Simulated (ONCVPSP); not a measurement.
# Pseudopotential generation for Ru: ONCV, PBE

Task: generate the file, and judge it by its errors in other configurations, its logarithmic derivatives, its ghosts and its cutoff.

Program: ONCVPSP 4.0.1.1 (patched build). Reference atom: PBE, scalar-relativistic, spherical and spin-unpolarised. All values are calculated.

## Step 1: The design

The settings as typed:

- element: ruthenium (Ru, Z = 44)
- type: optimised norm-conserving Vanderbilt (ONCV)
- frozen core: [Ar] 3d10 4s2
- valence charge: 14
- reference configuration: 4p6 4d7.5 5s0.5
- partial waves: 5s: rc 2.75 bohr, ncon 3, nbas 8, qcut 2.4 1/bohr, 2 projectors, debl 2 Ha; 4p: rc 1.35 bohr, ncon 3, nbas 8, qcut 10.2 1/bohr, 2 projectors, debl 4 Ha; 4d: rc 1.35 bohr, ncon 5, nbas 9, qcut 6.6 1/bohr, 3 projectors, debl 3.9 Ha
- local potential: polynomial inside 0.95 bohr (lpopt 5, dvloc0 0 Ha)
- core correction: Teter function fitted to the true core (icmod 2), fcfact 0.25

An earlier all-electron run gives the scale for the radii.

All-electron outer shells of the reference configuration (PBE, scalar-relativistic, ld1.x):

```
shell  level (eV)  outermost node (bohr)  outermost maximum (bohr)
   4s      -74.90                   0.48                      0.92
   4p      -45.01                   0.49                      0.98
   4d       -4.12                   0.48                      1.23
   5s       -3.80                   1.24                      2.80
   5p       -0.71                   1.42                      4.17
```

## Step 2: The generation run

The input, Ru.dat:

```
# ATOM AND REFERENCE CONFIGURATION
# atsym  z   nc   nv     iexc    psfile
  Ru 44.00    7    3        4      upf
#
#   n    l    f
    1    0    2.00
    2    0    2.00
    2    1    6.00
    3    0    2.00
    3    1    6.00
    3    2   10.00
    4    0    2.00
    4    1    6.00
    4    2    7.50
    5    0    0.50
#
# PSEUDOPOTENTIAL AND OPTIMIZATION
# lmax
    2
#
#   l,   rc,      ep,       ncon, nbas, qcut
    0    2.75    0.00    3    8    2.40
    1    1.35    0.00    3    8   10.20
    2    1.35    0.00    5    9    6.60
#
# LOCAL POTENTIAL
# lloc, lpopt,  rc(5),   dvloc0
    4    5    0.95    0.00
#
# VANDERBILT-KLEINMAN-BYLANDER PROJECTORs
# l, nproj, debl
    0    2    2.00
    1    2    4.00
    2    3    3.90
#
# MODEL CORE CHARGE
# icmod, fcfact, rcfact
    2    0.25    0.85
#
# LOG DERIVATIVE ANALYSIS
# epsh1, epsh2, depsh
   -3.00    5.00    0.02
#
# OUTPUT GRID
# rlmax, drl
    6.00    0.01
#
# TEST CONFIGURATIONS
# ncnf
    4
# nvcnf
#   n    l    f
    3
    4    1    6.00
    4    2    7.00
    5    0    1.00
#
    3
    4    1    6.00
    4    2    7.00
    5    0    0.00
#
    3
    4    1    6.00
    4    2    6.00
    5    0    0.00
#
    3
    4    1    5.00
    4    2    7.00
    5    0    1.00
#
```

On the command line:

```sh
$ oncvpsp.x < Ru.dat > Ru.out
```

The output, Ru.out (without the consistency checks and plot data):

```text
ONCVPSP  (Optimized Norm-Conservinng Vanderbilt PSeudopotential)
scalar-relativistic version 4.0.1.1, modified

#   n    l    f        energy (Ha)
    1    0    2.00    -8.0613803E+02
    2    0    2.00    -1.1585591E+02
    2    1    6.00    -1.0375418E+02
    3    0    2.00    -2.0355361E+01
    3    1    6.00    -1.6378279E+01
    3    2   10.00    -9.9797115E+00
    4    0    2.00    -2.7525982E+00
    4    1    6.00    -1.6539930E+00
    4    2    7.50    -1.5125510E-01
    5    0    0.50    -1.3961658E-01

Reference configufation results
  iterations    26
  all-electron total energy (Ha)   -4.53076425D+03

Begin loop to  construct optimized pseudo wave functions
and semi-local pseudopoentials for all angular momenta

   Wellstate for l =  0  n =  7
     eigenvalue =   1.8604
     asymptotic potential =   2.3604
     half-point radius =  4.6805

Calculating optimized projector #   1

 for l=   0

    Fraction of norm inside rc  0.331126
    Optimizing pswf for qcut=   2.40 a_B^-1,  ecut=   2.87 Ha
    Residual kinetic energy error=  5.41D-04 Ha

    Energy error per electron        Cutoff
         Ha          eV             Ha
         0.01000     0.27211        1.41
         0.00100     0.02721        2.62
         0.00010     0.00272       12.67
         0.00001     0.00027       30.90

Calculating optimized projector #   2

 for l=   0

    Fraction of norm inside rc  0.173706
    Optimizing pswf for qcut=   2.40 a_B^-1,  ecut=   2.87 Ha
    Residual kinetic energy error=  1.22D-01 Ha

    Energy error per electron        Cutoff
         Ha          eV             Ha
         0.01000     0.27211        7.01
         0.00100     0.02721       29.73
         0.00010     0.00272       43.09
         0.00001     0.00027       81.82

   Wellstate for l =  1  n =  6
     eigenvalue =   2.3460
     asymptotic potential =   2.8460
     half-point radius =  3.0625

Calculating optimized projector #   1

 for l=   1

    Fraction of norm inside rc  0.741203
    Optimizing pswf for qcut=  10.20 a_B^-1,  ecut=  52.03 Ha
    Residual kinetic energy error=  5.05D-07 Ha

    Energy error per electron        Cutoff
         Ha          eV             Ha
         0.01000     0.27211       24.17
         0.00100     0.02721       33.73
         0.00010     0.00272       40.63
         0.00001     0.00027       46.00

Calculating optimized projector #   2

 for l=   1

    Fraction of norm inside rc  0.061789
    Optimizing pswf for qcut=  10.20 a_B^-1,  ecut=  52.03 Ha
    Residual kinetic energy error=  7.73D-07 Ha

    Energy error per electron        Cutoff
         Ha          eV             Ha
         0.01000     0.27211       18.63
         0.00100     0.02721       32.78
         0.00010     0.00272       40.72
         0.00001     0.00027       46.63

   Wellstate for l =  2  n =  6
     eigenvalue =   3.7487
     asymptotic potential =   4.2487
     half-point radius =  2.8415

   Wellstate for l =  2  n =  7
     eigenvalue =   7.6487
     asymptotic potential =   8.1487
     half-point radius =  2.6588

Calculating optimized projector #   1

 for l=   2

    Fraction of norm inside rc  0.382903
    Optimizing pswf for qcut=   6.62 a_B^-1,  ecut=  21.88 Ha
    Residual kinetic energy error=  3.00D-03 Ha

    Energy error per electron        Cutoff
         Ha          eV             Ha
         0.01000     0.27211       18.51
         0.00100     0.02721       26.68
         0.00010     0.00272      127.98
         0.00001     0.00027      157.31

Calculating optimized projector #   2

 for l=   2

    Fraction of norm inside rc  0.088620
    Optimizing pswf for qcut=   6.62 a_B^-1,  ecut=  21.88 Ha
    Residual kinetic energy error=  9.84D-03 Ha

    Energy error per electron        Cutoff
         Ha          eV             Ha
         0.01000     0.27211       21.75
         0.00100     0.02721       28.43
         0.00010     0.00272       59.97
         0.00001     0.00027      181.66

Calculating optimized projector #   3

 for l=   2

    Fraction of norm inside rc  0.078208
    Optimizing pswf for qcut=   6.62 a_B^-1,  ecut=  21.88 Ha
    Residual kinetic energy error=  3.32D-02 Ha

    Energy error per electron        Cutoff
         Ha          eV             Ha
         0.01000     0.27211       26.74
         0.00100     0.02721       35.97
         0.00010     0.00272       97.97
         0.00001     0.00027      234.69

Construct Vanderbilt / Kleinmman-Bylander projectors

B matrix Hermiticity error, ll=   0
   1   2   -7.9258E-05

  Orthonormal projector coefficients  1.0809E+01  1.2100E+00

B matrix Hermiticity error, ll=   1
   1   2   -5.3327E-04

  Orthonormal projector coefficients  1.3052E+01  1.7865E+00

B matrix Hermiticity error, ll=   2
   1   2   -4.0325E-04
   1   3    5.9453E-04
   2   3    2.9704E-04

  Orthonormal projector coefficients  3.5259E+01  5.9054E+00  1.2082E+00

Model core correction analysis
  based on d2Exc/dn_idn_j

d2excae - all-electron derivatives

   -2.818947D-02   -1.720670D-02   -1.993019D-03
   -1.720683D-02   -1.748943D-02   -9.792351D-03
   -1.992561D-03   -9.790604D-03   -2.888200D-02

d2excps - pseudofunction derivatives with no core correction

   -3.522019D-02   -2.039987D-02   -2.082538D-03
   -2.040025D-02   -1.916043D-02   -1.020724D-02
   -2.082076D-03   -1.020546D-02   -2.877889D-02

rms 2nd derivative error    2.847776E-03

amplitude prefactor, scale prefactor
    1.6190    1.7893

d2excps - pseudofunction derivatives with core correction

   -2.856480D-02   -1.773743D-02   -2.005628D-03
   -1.773753D-02   -1.796936D-02   -1.016386D-02
   -2.005160D-03   -1.016207D-02   -2.876819D-02

rms 2nd derivative error    3.687524E-04

Pseudoatom total energy  -68.473113

Diagnostic tests using Vanderbilt-Kleinman-Bylander pseudopotentials
  1 or more projectors used as specified by nproj input data

   l    rcore       rmatch      e in        delta e   norm test  slope test

   0   2.7614130   2.8452554  -0.1396166   0.0000285   1.0000894   1.0042786
   0   2.7614130   2.8452554   1.8603834   0.0003878   0.9999294   0.9999294

   1   1.3551010   1.3962448  -1.6539930  -0.0000073   1.0001390   1.0001678
   1   1.3551010   1.3962448   2.3460070   0.0000727   1.0004576   1.0004576

   2   1.3551010   1.3962448  -0.1512551   0.0000107   1.0000920   1.0001294
   2   1.3551010   1.3962448   3.7487449   0.0000436   1.0004252   1.0004252
   2   1.3551010   1.3962448   7.6487449   0.0004079   1.0004920   1.0004920

 Testing for bound ghosts
   n   l    E NL Schr. Eq   E Basis Diag.   E Cutoff

       0                       -6.467174     34.17  WARNING - GHOST(-)
   1   0       -0.139588       -0.136466     34.17

   2   1       -1.654000       -1.653822    164.92

   3   2       -0.151244       -0.129185    301.31

 Testing for highly-localized positive-energy ghosts
       l    <radius>/rc     E Basis Diag.   E Cutoff

       0        0.438639        2.303322     34.17  WARNING - GHOST(+)

Test configuration 0

   n   l     f        eae           eps        diff
   1   0  2.0000 -806.13803276
   2   0  2.0000 -115.85590669
   2   1  6.0000 -103.75418151
   3   0  2.0000  -20.35536074
   3   1  6.0000  -16.37827937
   3   2 10.0000   -9.97971151
   4   0  2.0000   -2.75259822
   4   1  6.0000   -1.65399299   -1.65400028   -7.29D-06
   4   2  7.5000   -0.15125510   -0.15124442    1.07D-05
   5   0  0.5000   -0.13961658   -0.13958803    2.85D-05

    Total energies and differences
      AE_ref= -4.53076425D+03  AE_tst= -4.53076425D+03  dif=  0.00D+00
      PS_ref= -6.84731133D+01  PS_tst= -6.84731133D+01  dif=  2.70D-13
      PSP excitation error= -2.70D-13

Test configuration 1

   n   l     f        eae           eps        diff
   1   0  2.0000 -806.19226258
   2   0  2.0000 -115.91337527
   2   1  6.0000 -103.81142209
   3   0  2.0000  -20.41224764
   3   1  6.0000  -16.43517702
   3   2 10.0000  -10.03684495
   4   0  2.0000   -2.80659264
   4   1  6.0000   -1.70576332   -1.70657819   -8.15D-04
   4   2  7.0000   -0.19118430   -0.19125756   -7.33D-05
   5   0  1.0000   -0.15580714   -0.15551900    2.88D-04

    Total energies and differences
      AE_ref= -4.53076425D+03  AE_tst= -4.53075259D+03  dif=  1.17D-02
      PS_ref= -6.84731133D+01  PS_tst= -6.84613963D+01  dif=  1.17D-02
      PSP excitation error= -5.51D-05

Test configuration 2

   n   l     f        eae           eps        diff
   1   0  2.0000 -806.46376883
   2   0  2.0000 -116.18083304
   2   1  6.0000 -104.07911963
   3   0  2.0000  -20.68091432
   3   1  6.0000  -16.70382927
   3   2 10.0000  -10.30517050
   4   0  2.0000   -3.07860716
   4   1  6.0000   -1.97905601   -1.97850619    5.50D-04
   4   2  7.0000   -0.46095259   -0.46087148    8.11D-05

    Total energies and differences
      AE_ref= -4.53076425D+03  AE_tst= -4.53048460D+03  dif=  2.80D-01
      PS_ref= -6.84731133D+01  PS_tst= -6.81934088D+01  dif=  2.80D-01
      PSP excitation error= -4.93D-05

Test configuration 3

   n   l     f        eae           eps        diff
   1   0  2.0000 -806.94069381
   2   0  2.0000 -116.66201928
   2   1  6.0000 -104.56000089
   3   0  2.0000  -21.15985756
   3   1  6.0000  -17.18277160
   3   2 10.0000  -10.78457442
   4   0  2.0000   -3.54654378
   4   1  6.0000   -2.44066224   -2.44064025    2.20D-05
   4   2  6.0000   -0.88700655   -0.88702397   -1.74D-05

    Total energies and differences
      AE_ref= -4.53076425D+03  AE_tst= -4.52981626D+03  dif=  9.48D-01
      PS_ref= -6.84731133D+01  PS_tst= -6.75251194D+01  dif=  9.48D-01
      PSP excitation error= -2.86D-07

Test configuration 4

   n   l     f        eae           eps        diff
   1   0  2.0000 -806.75161213
   2   0  2.0000 -116.43887401
   2   1  6.0000 -104.34028145
   3   0  2.0000  -20.93053999
   3   1  6.0000  -16.95350527
   3   2 10.0000  -10.55386394
   4   0  2.0000   -3.27572191
   4   1  5.0000   -2.16345268   -2.16722714   -3.77D-03
   4   2  7.0000   -0.59970317   -0.60055666   -8.53D-04
   5   0  1.0000   -0.43874620   -0.43677383    1.97D-03

    Total energies and differences
      AE_ref= -4.53076425D+03  AE_tst= -4.52882728D+03  dif=  1.94D+00
      PS_ref= -6.84731133D+01  PS_tst= -6.65328493D+01  dif=  1.94D+00
      PSP excitation error= -3.29D-03
```

It took 9.1 s on 1 thread of Intel Xeon Platinum 8259CL at 2.50GHz, shared host.

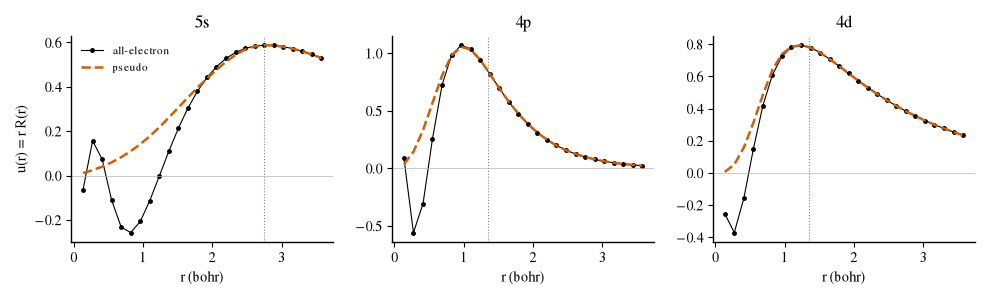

All-electron and pseudo partial waves (5s, 4p, 4d), with the matching radii dotted. The curves join 26 sampled radii, too few to resolve the innermost nodes.

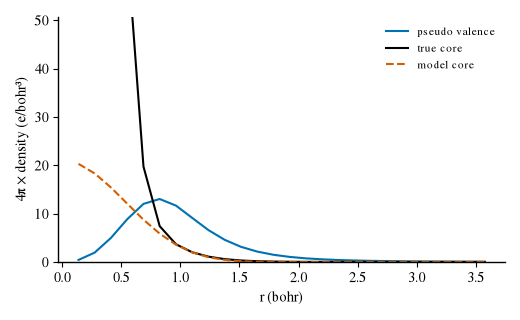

Valence density, true core and model core. The true core is left out near the nucleus, where the program caps it.

## Step 3: The configuration tests of the same run

Energies count from the reference configuration 4p6 4d7.5 5s0.5; the error is all-electron less pseudo.

```csv
valence configuration,charge,ΔE all-electron (eV),error AE − PS (meV)
4p6 4d7 5s1,0,0.317,-1.5
4p6 4d7 5s0,+1,7.610,-1.3
4p6 4d6 5s0,+2,25.796,0.0
4p5 4d7 5s1,+1,52.708,-90
```

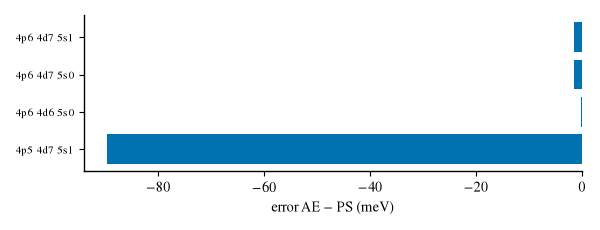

Error of the potential in each test configuration.

## Step 4: Scattering by logarithmic derivatives

Taken from the files of the generation run. The phase is arctan(r·R′/R) of the radial function R, unwrapped, with energies in Ha. A pole is an energy at which the radial function vanishes at the test radius. The pseudo phase is shifted by a multiple of π to meet the all-electron one at the reference energy. Levels narrower than the energy grid can be missing from the poles. The last column is the largest difference on the grid between −0.5 and +0.5 Ha.

```tsv
channel	radius (bohr)	reference (Ha)	poles AE	poles PS	window around the reference with phases within 0.05 rad (Ha)	largest difference near zero (rad)
s	2.79	-0.14	-2.74, 0.86, 4.79	0.85, 2.29	-2.7 to 2.1	0.002
p	1.37	-1.65	0.28	0.28	the whole range	0.000
d	1.37	-0.15	2.67	2.67	the whole range	0.000
```

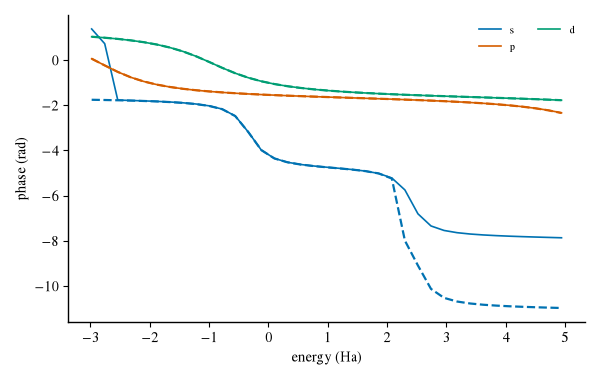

Phases by channel: all-electron solid, pseudo dashed.

## Step 5: Plane-wave cutoff and ghosts

Read off the output, the cutoffs (Ha) at which the residual kinetic energy of the hardest occupied pseudo-wave falls to 1 and 0.1 mHa per electron: 34 Ha and 128 Ha.

The program's own ghost test: GHOST(-) flagged for s at -176.0 eV; GHOST(+) flagged for s at 62.7 eV.

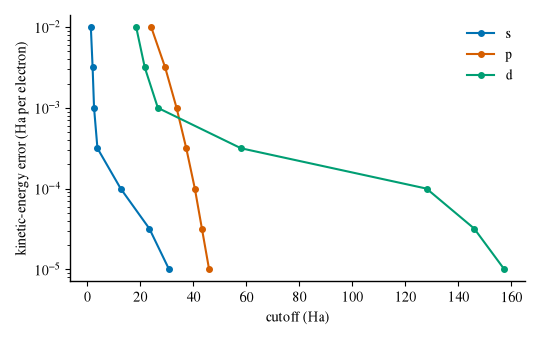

Convergence profile of the first projector's wave in each channel.

## Step 6: Summary of results

| quantity | value |
| --- | --- |
| cutoffs for 1 and 0.1 mHa per electron, occupied waves | 34 Ha and 128 Ha |
| bound ghosts | s at -175.98 eV |
| GHOST(+) flags | s at 63 eV |
| largest test error (AE − PS) | -90 meV, for 4p5 4d7 5s1 |
| largest phase difference near zero energy, channels read | 0.002 rad |
| rms error of d²Exc/dn², without and with the model core | 2.85 and 0.37 mHa |

A bound ghost (s) makes it unfit for use: electrons can fall into a state that the atom doesn't have. The worst unpolarised test, 4p5 4d7 5s1, is off by 90 meV on 52.7 eV; by total energies transferability rates as fair. That test lies far up in energy; among those under 40 eV, nearer to bonding, the largest error is 1.5 meV. The potential is of middling hardness: the looser tolerance needs 34 Ha. The tighter tolerance needs 128 Ha, and converged work needs a cutoff nearer that. At the looser tolerance the 4p wave is the slowest; 4d needs 27 Ha. Near zero energy the phases of the channels with partial waves agree within 0.002 rad. The program also flags highly localised states, GHOST(+) (s). All of this concerns the isolated atom, not yet a solid.
